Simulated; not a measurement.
**C2H6N2Si: density, localisation and related maps**

```xyz
11

N    -0.1719    0.8021    1.8746
Si   -0.2924   -0.2232    0.5296
C    -0.8086    0.3604   -1.1287
C     0.3389   -0.1959   -1.5784
N     1.1422   -0.5659   -0.4859
H    -0.2044    0.4593    2.8189
H     0.1829    1.7414    1.8136
H    -0.8897   -1.4815    1.0438
H    -1.5921    0.8240   -1.7034
H     0.6777   -0.3626   -2.6005
H     1.6829   -1.4150   -0.5628
```

Geometry: PBE0-D4/def2-TZVP.

Theory: RKS PBE0-D4/def2-TZVPP.

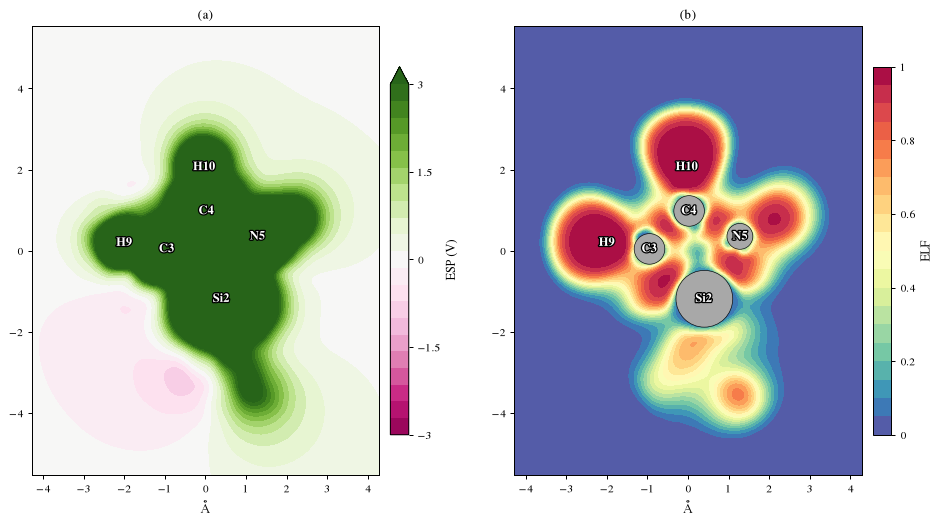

Figure 1. (a) electrostatic potential; (b) ELF on the plane of atoms C4, C3 and H9. Grey discs cover the atomic cores in the ELF map.

Q: Interpret the plot.

A:
- Atoms in the plane: Si, C, N and H.
- C–C (1.35 Å): the ELF peaks at about 0.90 between the atoms, as expected for a covalent bond.
- C–N (1.41 Å): the ELF peaks at about 0.90 between the atoms, as expected for a covalent bond.
- C–Si (1.83 Å): the ELF peaks at about 0.90 between the atoms (localised, covalent bonding).
- Si–N (1.79 Å): the ELF peaks at about 0.90 between the atoms: a shared but strongly polarised pair.
- C–H (1.08 Å): the ELF climbs to about 1 towards the hydrogen, as it does in any bond to H (an ordinary covalent bond to hydrogen).
- In this plane, outside the dense part of the molecule, the potential is most negative (−1.0 V) near N1, which lies off the plane.

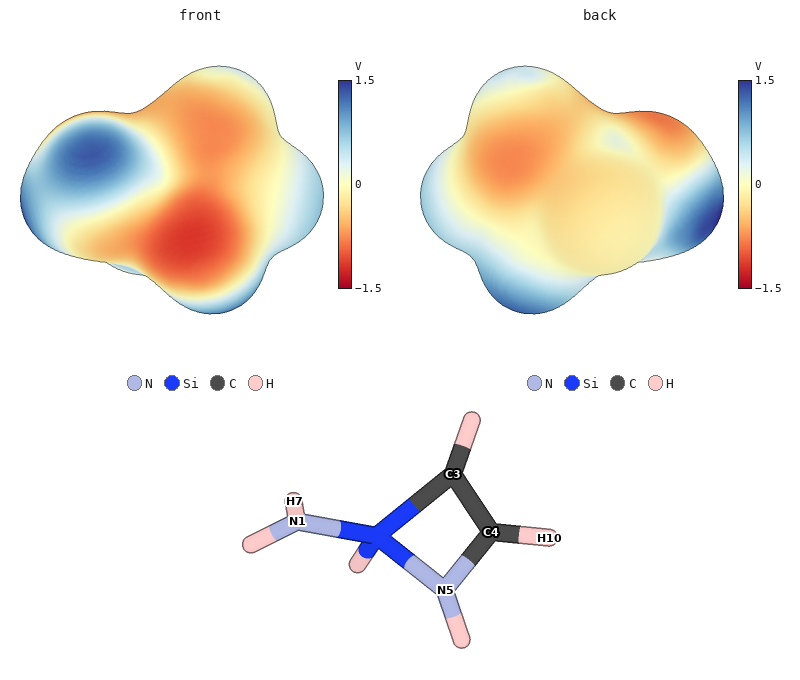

Figure 2. The electrostatic potential painted on the density surface at 0.001 e/bohr³, seen from the front and from behind; red is negative and blue positive. The bare structure is drawn below in the same view.

Q: Where is the surface potential most negative and most positive?

A: The most negative region (about −1.2 V) lies over N5, the most positive (about +1.4 V) over H6. N5 is a likely acceptor of a hydrogen bond.

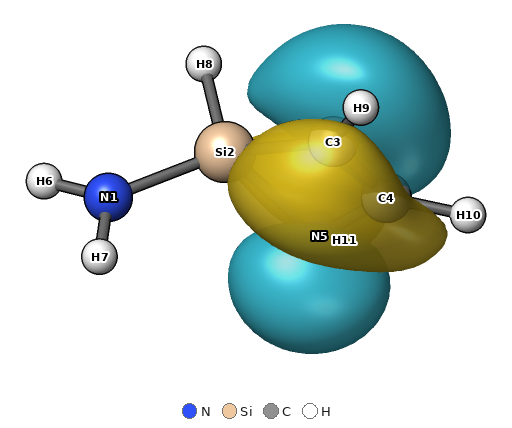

Figure 3. The HOMO at ±0.1 Å⁻³ᐟ² (yellow and cyan are the two phases), seen from one side.

Q: What is the character of this orbital?

A: By Hirshfeld shares it lies mainly on N5 (about 35 %), C3 (about 35 %) and C4 (about 15 %). Its energy is −5.98 eV.

Cost: a run of the PBE0-D4/def2-TZVPP single point behind this (11 atoms in its input) took 2.5 s (wall time) on 4 threads of Arm Neoverse V2. Launch command: `dft run in.yaml --threads 4 --pin off --events-out ev --progress --plain --max-ram 10444MiB`. The host was shared, so the time is rough. The program was a development build.
